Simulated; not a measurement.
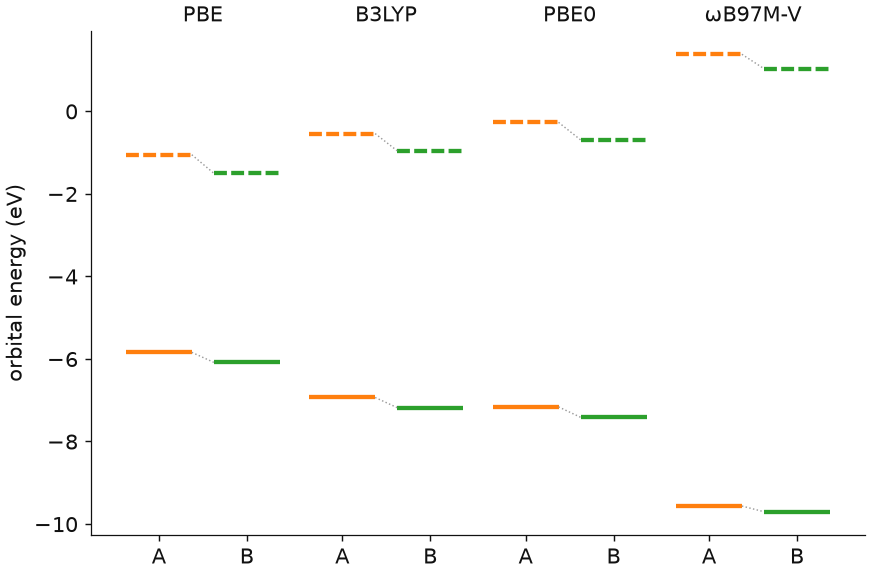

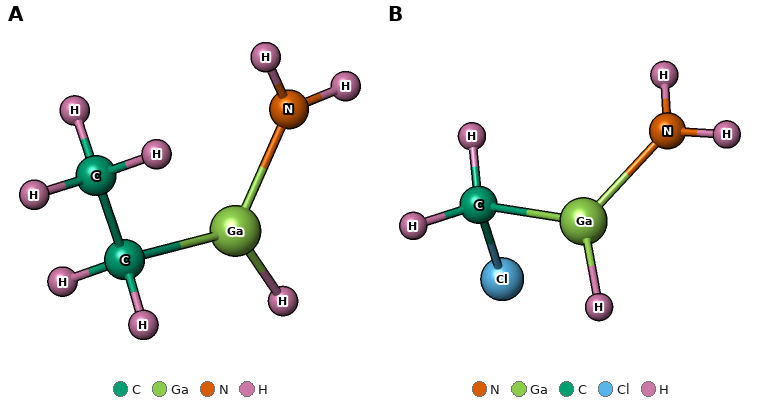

One change: A, C₂H₈GaN (SMILES C[CH2][GaH][NH2]), becomes B, CH₅ClGaN (SMILES [NH2][GaH][CH2]Cl). CH₃ on C is replaced by Cl. HOMO (solid) and LUMO (dashed) computed in def2-TZVPP at PBE0-D4/def2-TZVP geometries, both minima by their frequencies, gas phase. Empty levels above zero depend strongly on the basis.

Q: What does the change do to HOMO and LUMO?

A: PBE: the HOMO falls by 0.24 eV, the LUMO falls by 0.45 eV, and the separation goes from 4.79 to 4.58 eV. B3LYP: the HOMO falls by 0.25 eV, the LUMO falls by 0.42 eV, and the separation goes from 6.39 to 6.22 eV. PBE0: the HOMO falls by 0.25 eV, the LUMO falls by 0.42 eV, and the separation goes from 6.89 to 6.72 eV. ωB97M-V: the HOMO falls by 0.14 eV, the LUMO falls by 0.35 eV, and the separation goes from 10.95 to 10.74 eV.

Q: Do the functionals agree on the effect?

A: They agree on the direction for both levels; the HOMO shift lies between −0.25 and −0.14 eV and the LUMO shift between −0.45 and −0.35 eV, while the separations themselves differ by up to 6.2 eV between functionals.

Caveats: one conformer of each flexible molecule.
